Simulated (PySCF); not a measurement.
C₂H₈P₂Si (SMILES C/C([SiH3])=P\P)

The calculation's input:

```
{"job": {"kind": "uv", "xc": "wB97X-D", "basis": "def2-SVPD", "nstates": 8, "ntriplets": 3}, "charge": 0, "multiplicity": 1}
C      0.158503     1.001328    -0.486264
C     -0.231691    -0.297499     0.139852
Si    -2.084124    -0.685459     0.206303
P      0.825960    -1.452152     0.778123
P      2.860426    -0.678524     0.495046
H     -0.717681     1.594272    -0.742028
H      0.735050     0.833146    -1.400294
H      0.789783     1.589907     0.185316
H     -2.734737     0.404341     0.942091
H     -2.590943    -0.686483    -1.170600
H     -2.291837    -1.973739     0.854237
H      2.603810     0.596712     0.996602
H      2.673094    -0.245364    -0.816114
```

Run with:

```sh
OMP_NUM_THREADS=1 python probes_run.py task.json out
```

Geometry: GFN2-xTB.

The calculation used PySCF 2.14.0, wB97X-D/def2-SVPD, SCF density, gas phase.

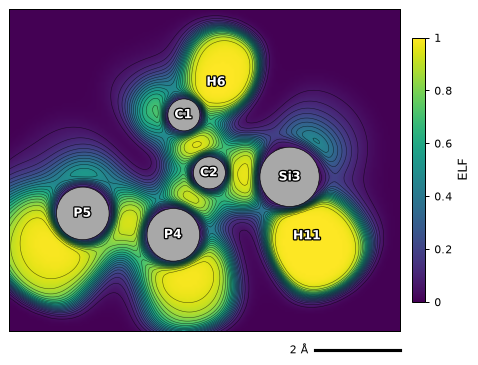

Figure 1. Electron localisation function on the plane of atoms C2, Si3 and H11. Grey discs cover the atomic cores.

**Read the bonding off the picture.**

- The plane passes through C, Si, P and H nuclei.
- C–C (1.49 Å): the ELF peaks at about 0.95 between the atoms; a covalent bond.
- C–P (1.69 Å): the ELF peaks at about 0.90 between the atoms, as expected for a covalent bond.
- C–Si (1.89 Å): the ELF peaks at about 0.95 between the atoms (localised, covalent bonding).
- P–P (2.19 Å): the ELF peaks at about 0.95 between the atoms: localised, covalent bonding.
- C–H (1.09 Å): the ELF climbs to about 1 towards the hydrogen, as it does in any bond to H (an ordinary covalent bond to hydrogen).
- The ELF also peaks beside P4 and P5, away from the bonds: lone-pair regions.

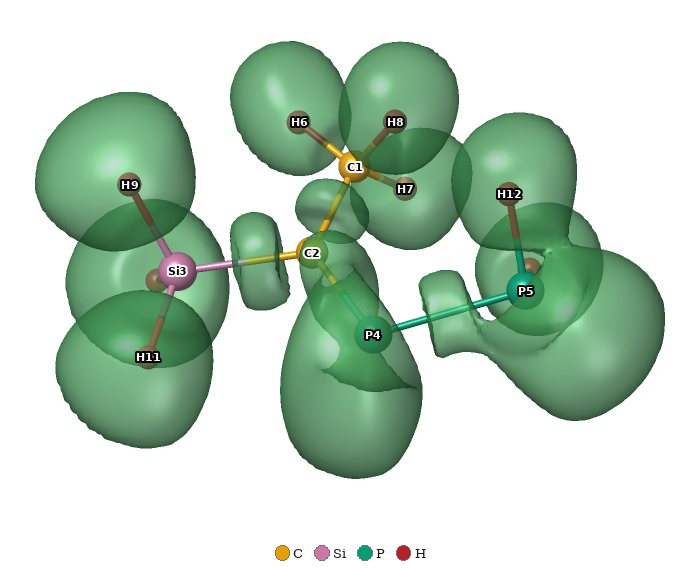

Figure 2. Isosurface of the electron localisation function at 0.75 (green), seen at a tilt. Only the valence region is drawn (cores and ρ < 0.01 e/Å³ removed).

**Describe the localisation domains.**

The ELF exceeds this value in one region between bonded C–C atoms (shared pairs), one region between bonded C–Si atoms (shared pairs), six regions around hydrogen nuclei, one region on P in which the atom's valence shell and bonds are merged and one joined region spread over several atoms (H, P), in which their bonds and any lone pairs are merged.

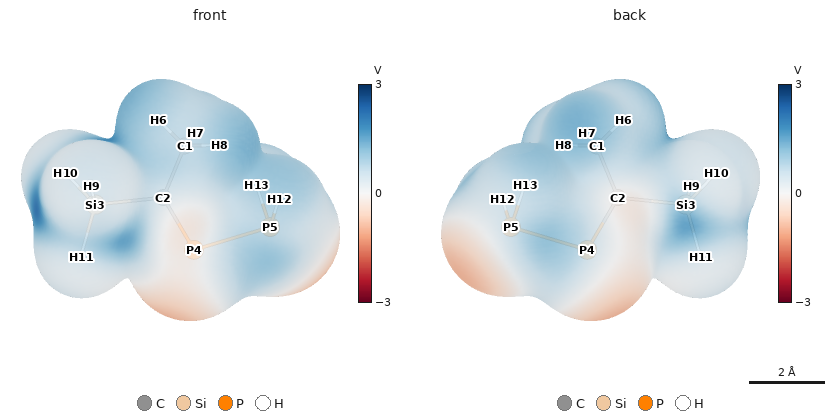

Figure 3. The molecular electrostatic potential painted on the density surface at 0.004 e/bohr³, seen from the front and from behind; red is negative and blue positive.

**Describe the electrostatic potential map.**

The most negative region (about −0.9 V) lies over P4 and P5, the most positive (about +2.0 V) over Si3.

**How polar is the molecule by this calculation?**

Its dipole moment is 2.15 D.

The TDDFT wB97X-D/def2-SVPD run behind this (13 atoms in its input) needed 77 s on one thread of Intel Xeon at 2.5 GHz, with a peak memory of 0.8 GiB. The host was shared with other jobs.
